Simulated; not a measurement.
# B3LYP/6-31G(d) (Cartesian functions) run of C5H12S (SMILES CCCCCS)

Aim: the vertical singlet–triplet gap of C5H12S at B3LYP/6-31G* (Cartesian functions), from 2 runs. 

Program for the calculation: unnamed code.

32 further runs of the same task are left out: 32 set aside as unsound or not needed. Runs told in other sessions of the task aren't counted.

### Step 1. The system as given

C5H12S has 18 atoms, charge 0, and is taken as a singlet. As SMILES, `CCCCCS`. Geometry: relaxed at PBE0-D4/def2-TZVP. This is one conformer, not always the lowest.

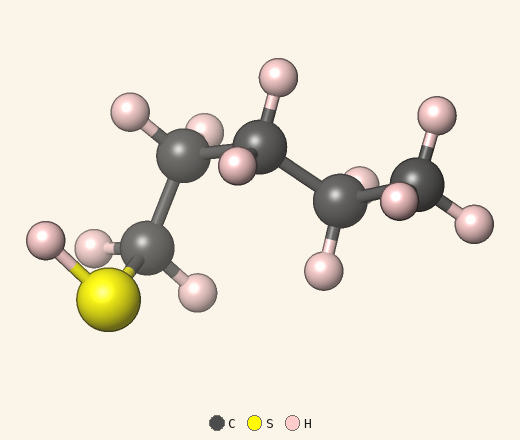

Viewed from a chosen angle; carbon dark grey, sulfur yellow, hydrogen pink.

### Step 2. A single-point energy at B3LYP/6-31G(d) (Cartesian functions)

File job.yaml:

```yaml
crystal:
  periodic: [false, false, false]
  atoms:
    - symbol: C
      position_ang: [-0.997990, 2.375080, 0.021870]
    - symbol: C
      position_ang: [-0.913230, 0.862710, 0.132680]
    - symbol: C
      position_ang: [0.488290, 0.382170, 0.473370]
    - symbol: C
      position_ang: [0.599160, -1.117710, 0.702290]
    - symbol: C
      position_ang: [0.203520, -1.990090, -0.478500]
    - symbol: S
      position_ang: [1.132020, -1.686180, -2.006490]
    - symbol: H
      position_ang: [-0.715470, 2.855490, 0.962910]
    - symbol: H
      position_ang: [-0.323320, 2.748310, -0.753500]
    - symbol: H
      position_ang: [-2.008450, 2.704790, -0.230060]
    - symbol: H
      position_ang: [-1.616230, 0.507630, 0.896320]
    - symbol: H
      position_ang: [-1.237600, 0.416810, -0.813540]
    - symbol: H
      position_ang: [1.173390, 0.676780, -0.328450]
    - symbol: H
      position_ang: [0.831710, 0.896180, 1.378220]
    - symbol: H
      position_ang: [1.625970, -1.364550, 0.993610]
    - symbol: H
      position_ang: [-0.035790, -1.404720, 1.550500]
    - symbol: H
      position_ang: [0.287220, -3.046900, -0.219750]
    - symbol: H
      position_ang: [-0.837330, -1.817510, -0.762110]
    - symbol: H
      position_ang: [2.344150, -1.998270, -1.519380]
basis:
  gaussian: {orbitals: "6-31G*"}
accuracy: high
hamiltonian: {xc: {name: B3LYP}}
output: {orbitals: {seedname: orbitals}}
```

Command:

```
dft run job.yaml --threads 1 --pin off --max-ram 3480MiB --events-out events.jsonl --progress --plain --runs-dir runs
```

Output:

```text
Warning: RAYON_NUM_THREADS=1 ignored (pool sized by the plan → 1); use --threads N
Functional definition: B3LYP
  name "B3LYP"
  parameter a0 = 0.2
  parameter ax = 0.72
  parameter ac = 0.81
  exchange = (1 - a0 - ax)*slater_x + ax*b88_x + a0*exact_x
  correlation = (1 - ac)*vwn_rpa_c + ac*lyp_c
2928 factors; integrals over basis functions are off by at most 9.1e-9 eV
mean field evaluation 1: about -16207.2176 eV, gradient 6.1e1 eV
mean field evaluation 2: about -16202.5542 eV, gradient 7.4e1 eV
mean field evaluation 4: about -16216.3916 eV, gradient 2.6e0 eV
mean field evaluation 8: about -16216.6828 eV, gradient 2.1e-1 eV
mean field evaluation 16: about -16216.6829 eV, gradient 5.3e-5 eV
mean field -16216.68294794 eV, -595.9521062742 hartree, gradient 9.2e-8 eV, S^2 0.000000; 0 other end points of the search recorded, 0 dependent functions left out
reference -16216.68299222 eV, -595.9521079016 hartree; 29, 29 occupied and 89, 89 virtual orbitals, 2928 factors
Total energy: -16216.68299222 eV, -595.9521079016 hartree
```

Wall time 23 s (1 thread of Arm Neoverse V1, shared host); peak memory 0.54 GiB.

### Step 3. The triplet at the same level

Edit job.yaml of step 2 so:

```diff
@@ -40,5 +40,11 @@
 basis:
-  gaussian: {orbitals: "6-31G*"}
+  gaussian:
+    orbitals: "6-31G*"
 accuracy: high
-hamiltonian: {xc: {name: B3LYP}}
-output: {orbitals: {seedname: orbitals}}
+magnetization:
+  spin_polarized: true
+  initial_magnetization: 2
+output:
+  orbitals: {seedname: orbitals}
+hamiltonian:
+  xc: {name: B3LYP}
```

Command:

```
dft run job.yaml --threads 1 --pin off --max-ram 3480MiB --events-out events.jsonl --progress --plain --runs-dir runs
```

Output, cut to the lines that bear on the results:

```text
Warning: RAYON_NUM_THREADS=1 ignored (pool sized by the plan → 1); use --threads N
[... 7 set-up lines as earlier in the session ...]
2929 factors; integrals over basis functions are off by at most 9.1e-9 eV
mean field evaluation 1: about -16200.1166 eV, gradient 4.6e1 eV
mean field evaluation 2: about -16178.9737 eV, gradient 7.2e1 eV
mean field evaluation 4: about -16210.8826 eV, gradient 3.1e0 eV
mean field evaluation 8: about -16211.2663 eV, gradient 1.7e-1 eV
mean field evaluation 16: about -16211.2674 eV, gradient 1.4e-3 eV
mean field evaluation 32: about -16211.2674 eV, gradient 8.1e-8 eV
mean field -16211.26743531 eV, -595.7530898559 hartree, gradient 8.1e-8 eV, S^2 2.003420; 2 other end points of the search recorded, 0 dependent functions left out
reference -16211.26747997 eV, -595.7530914972 hartree; 30, 28 occupied and 88, 90 virtual orbitals, 2929 factors
Total energy: -16211.26747997 eV, -595.7530914972 hartree
```

It took 50 s on 1 thread of Arm Neoverse V1, shared host; peak memory 0.75 GiB.

### Step 4. Summary of results

Level: B3LYP/6-31G* (Cartesian functions).

```
                                        quantity          value
                           singlet: total energy  -595.95211 Eh
                            singlet: HOMO energy       -6.34 eV
                            singlet: LUMO energy        0.91 eV
                          singlet: HOMO–LUMO gap        7.25 eV
                           triplet: total energy  -595.75309 Eh
     triplet: HOMO energy (highest over α and β)       -1.20 eV
                                   triplet: ⟨S²⟩          2.003
vertical energy of the triplet above the singlet       5.416 eV
```

**Reading.** At this shape the triplet lies 5.42 eV (523 kJ/mol) above the singlet.
